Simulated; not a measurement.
# Charge states of Si_N in BN

Si on an N site (Si_N) in BN (P6₃mc), in a supercell of 128 atoms. The energies are r²SCAN results of an electronic-structure code. Formation energies are given with chemical potentials of the pure elements. For N that is the N-rich limit. Other conditions shift all charge states alike, by an amount that depends on the compounds of Si too. Each straight piece belongs to one charge state, whose charge is the slope; dots mark the transition levels.

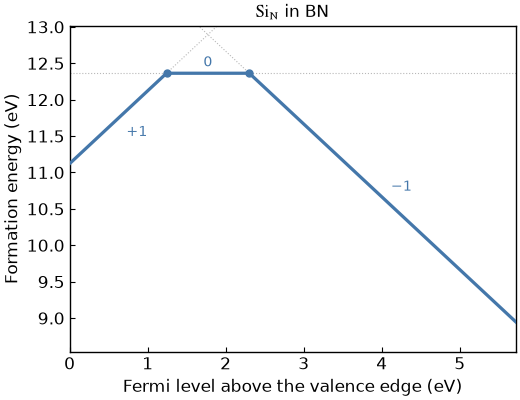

As the Fermi level rises through the gap, the lowest state goes +1 → 0 → −1. The transition levels are ε(+1/0) = 1.24 eV and ε(0/−1) = 2.30 eV above the valence edge.

Charge states from +1 to −1 were run. Charged states carry corrections for the periodic images and the potential's zero, of up to 0.40 eV. The gap is 5.72 eV in r²SCAN, as a rule still less than the measured one. The chemical potential of Si is that of the pure element; where a compound with the host's elements holds it more firmly, the true limit is lower, which raises all these energies alike and leaves the levels alone.

Values given without a source come from calculations.

Measured cost of this study's runs, whether or not they are used above, all on 4 threads of Arm Neoverse V1, shared host:

| run | level | formula | atoms | charge | k-mesh | cutoff | runs | wall time |
| --- | --- | --- | --- | --- | --- | --- | --- | --- |
| relaxation of atoms | r2SCAN | SiB64N63 | 128 | -1 | 1×1×1 | 500 eV | 1 | 3.4 min |
| relaxation of atoms | r2SCAN, spin-polarised | SiB64N63 | 128 | 0 | 1×1×1 | 500 eV | 1 | 12 min |
| relaxation of atoms | r2SCAN | SiB64N63 | 128 | +1 | 1×1×1 | 500 eV | 1 | 7.6 min |
| relaxation of atoms | r2SCAN, spin-polarised | SiB64N63 | 128 | +1 | 1×1×1 | 500 eV | 1 | 14 min |
| relaxation of atoms | r2SCAN | BN | 16 | 0 | 2×2×2 | 500 eV | 1 | 4.7 s |
| SCF and bands | r2SCAN | BN | 4 | 0 | 12×12×7 | 500 eV | 2 | 5.5 to 5.7 s each |
| SCF, from a saved state | r2SCAN | SiB64N63 | 128 | -1 | 2×2×2 | 500 eV | 1 | 4.3 min |
| SCF, from a saved state | r2SCAN, spin-polarised | SiB64N63 | 128 | 0 | 2×2×2 | 500 eV | 3 | 9 to 10 min each |
| SCF and fields at the nuclei, from a saved state | r2SCAN, spin-polarised | SiB64N63 | 128 | 0 | 2×2×2 | 500 eV | 1 | 8.1 min |
| SCF, from a saved state | r2SCAN | SiB64N63 | 128 | +1 | 2×2×2 | 500 eV | 1 | 3.9 min |
| SCF and fields at the nuclei, from a saved state | r2SCAN, spin-polarised | SiB64N63 | 128 | +1 | 2×2×2 | 500 eV | 1 | 9.1 min |
| SCF | r2SCAN | BN | 16 | 0 | 4×4×4 | 500 eV | 1 | 5.9 s |
| place-levels (post-processing) | r2SCAN | SiB64N63 | 128 | 0 | – | – | 1 | 0.8 s |

Each time is that of one step. Some steps read the files of earlier runs, which need not all be listed here.
